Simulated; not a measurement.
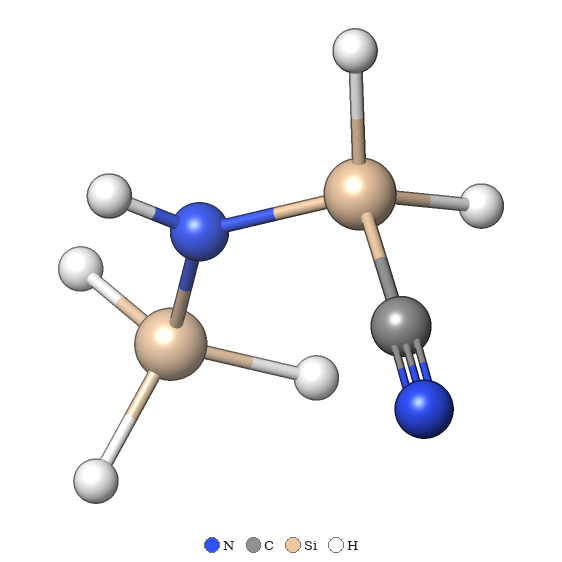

Ball-and-stick drawing of a structure.

The geometry was computed by an optimisation with PBE0-D4/def2-TZVP.

Description:

The molecule is CH₆N₂Si₂. Its SMILES string is `N#C[SiH2]N[SiH3]`. It has no ring. Among its groups: nitrile, Si–H bond, Si–N bond. The point group is C1. Coordination: 1 C linear; 2 Si tetrahedral; 1 N trigonal planar.

More results for the same structure follow; atom numbers are the same in all pictures, views and colours differ.

## Geometry

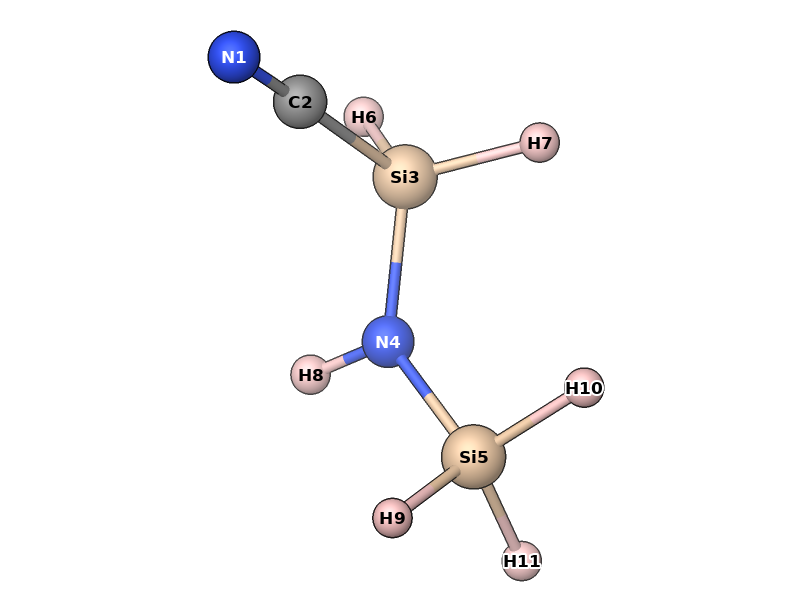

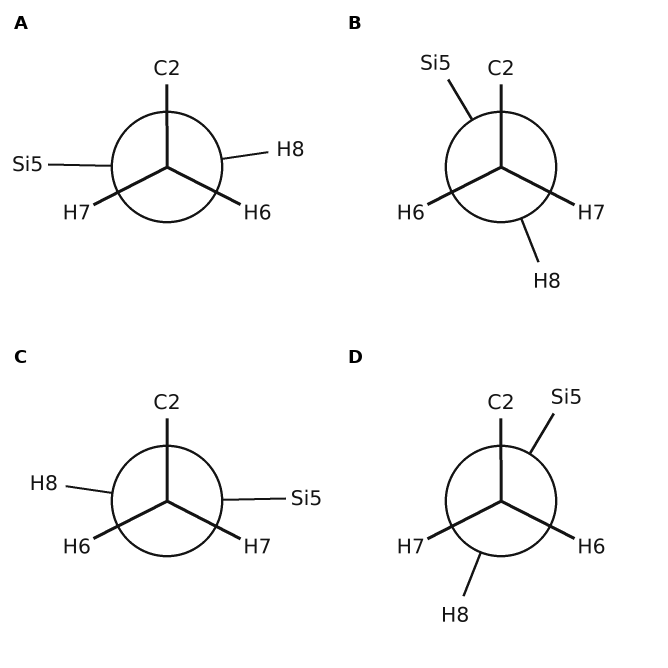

Depth is shown by fading: the farther an atom, the more it takes the colour of the background. Bonds that would overlap in a projection are set slightly apart.

Which Newman projection shows the view along Si3–N4, with Si3 in front?

A. The torsion angle C2–Si3–N4–Si5 is −89°, about perpendicular.

## Levels of theory compared

Program: an electronic-structure code.

At this fixed geometry, give HOMO energy (eV), HOMO–LUMO gap (eV) at these levels: BHLYP-D4/def2-TZVPP; HSE06 (plane-wave form)-D4/def2-TZVPP; PBE0-D4/def2-QZVPP; r2SCANh-D4/def2-TZVPP; revPBE-D4/def2-TZVPP; ωB97M-V/def2-TZVPP.

```csv
level,HOMO energy (eV),HOMO–LUMO gap (eV)
BHLYP-D4/def2-TZVPP,−9.58,9.58
HSE06 (plane-wave form)-D4/def2-TZVPP,−7.89,6.57
PBE0-D4/def2-QZVPP,−8.31,7.29
r2SCANh-D4/def2-TZVPP,−7.74,6.48
revPBE-D4/def2-TZVPP,−6.87,5.12
ωB97M-V/def2-TZVPP,−10.60,11.47
```

## Vibrations

Harmonic vibrations computed with RKS PBE0-D4/def2-TZVP at a stationary point of the same level.

List the wavenumbers.

27 modes: 34, 67, 151, 202, 250, 367, 400, 572, 588, 635, 711, 748, 835, 886, 922, 934, 956, 964, 1000, 1213, 2223, 2227, 2246, 2260, 2277, 2330, 3599 cm⁻¹.

## Dipole moment

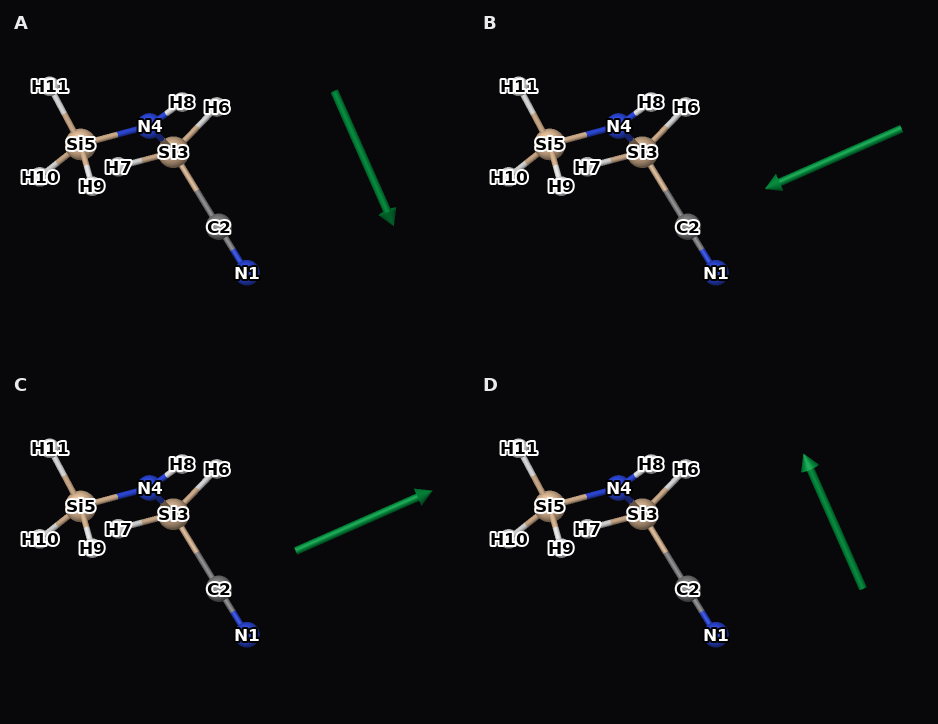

The same molecule four times, each with an arrow. Level of theory: RKS B3LYP-D4/def2-TZVPP.

Which arrow points along the dipole moment, from the negative to the positive end?

D. The dipole moment is 3.84 D; it points from the side of N1 to the side of H11 (the outermost atoms at the two ends).

Cost: 9 timed runs behind this (inputs of 11 atoms) took 2.1 s to 2.5 min of wall time each (median 5.5 s), on 4 threads of Arm Neoverse V1. Of these: revPBE-D4/def2-TZVPP single point, 2.1 s; BHLYP-D4/def2-TZVPP single point, 3.4 s; r2SCANh-D4/def2-TZVPP single point, 5.5 s; PBE0-D4/def2-QZVPP single point, 8.5 s; PBE0-D4/def2-TZVP relaxation, 38 s; PBE0-D4/def2-TZVP vibrational analysis, 2.5 min. Launch command: `dft run in.yaml --threads 4 --pin off --events-out ev --progress --plain --max-ram 10444MiB`. The times give a sense of scale, and aren't a controlled comparison. The hosts were shared, so the times are rough. The program was a development build.
